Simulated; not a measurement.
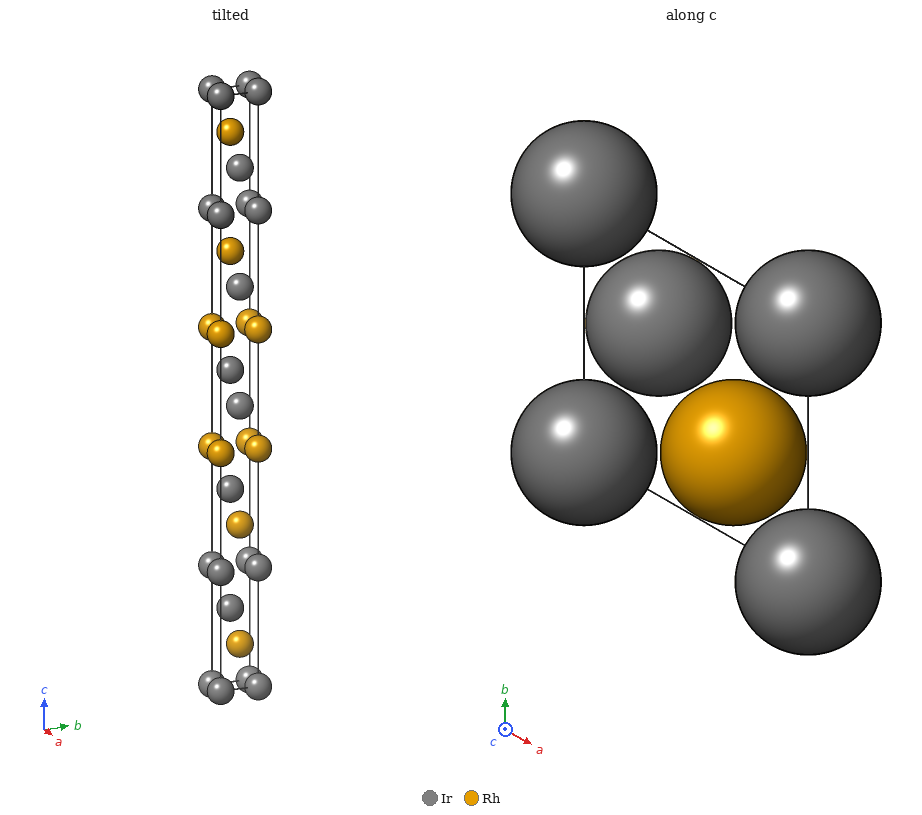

Crystal structure, spheres-only style, seen slightly off an axis and along the c axis. The parallelepiped is the conventional unit cell. Cell: a = 2.72 Å, b = 2.72 Å, c = 33.37 Å, α = 90.00°, β = 90.00°, γ = 120.00°.

Provenance: a structure type filled with these elements by a generator (whether the compound takes this form wasn't checked). Earlier steps of the study, as a rule a relaxation of our own, may have changed the cell and positions, so they can lie some per cent off the listed ones. It went into a calculation with the program.

Question: State composition, symmetry and coordination.

Answer: The compound is Ir$_{3}$Rh$_{2}$. Space group R-3m (No. 166), lattice rhombohedral (trigonal R). The cell holds 15 atoms (9 Ir, 6 Rh), Z = 3. The neighbours of Rh are six Ir and six Rh in a cuboctahedral arrangement (about 2.7 Å to Ir, 2.7 Å to Rh). Ir takes two kinds of site: 6c with nine Ir and three Rh in a cuboctahedral arrangement (about 2.7 Å to Ir, 2.7 Å to Rh); 3a with six Ir and six Rh in a cuboctahedral arrangement (about 2.7 Å to Ir, 2.7 Å to Rh).

Results below were computed with an electronic-structure code, DFT PBE, scalar-relativistic, plane waves, PAW; the settings were wavefunction cutoff 420 eV, k-points about 0.15 Å⁻¹ apart, Gaussian smearing of 0.1 eV, no spin polarisation.

Question: What is the band gap, if any?

Answer: A metal: bands cross the Fermi level.

Question: Predict the Bader charges.

Answer: Ir -0.08 to -0.04 e; Rh +0.08 e.

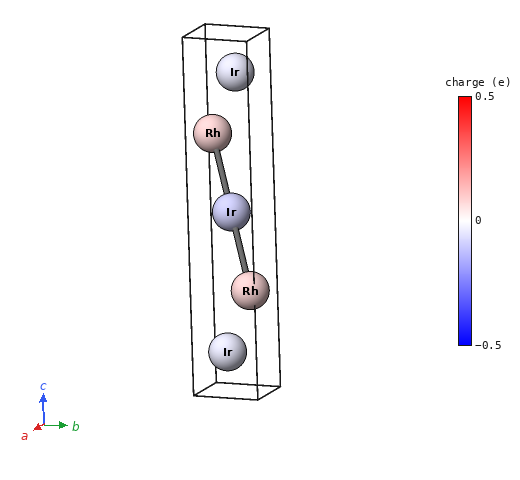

The atoms coloured by those charges. The run's cell of 5 atoms is drawn in a reduced setting, so axes and origin can differ from the first picture.

Question: Has the structure come to rest?

Answer: Yes. All forces vanish to within 0.01 eV/Å. The pressure is 0.0 GPa, close to zero.

Run time: the PBE single point behind this (5 atoms in its input) took 2.6 min of wall time on one thread of Intel Xeon 6975P-C (Granite Rapids), with a peak memory of 2.5 GiB. Launch command: `dft run input.yaml --threads 1 --pin off --max-ram 3072MiB --backend cpu --events-out ev --progress --plain --runs-dir out`. The host was shared, so the time is rough. The program was a development build.
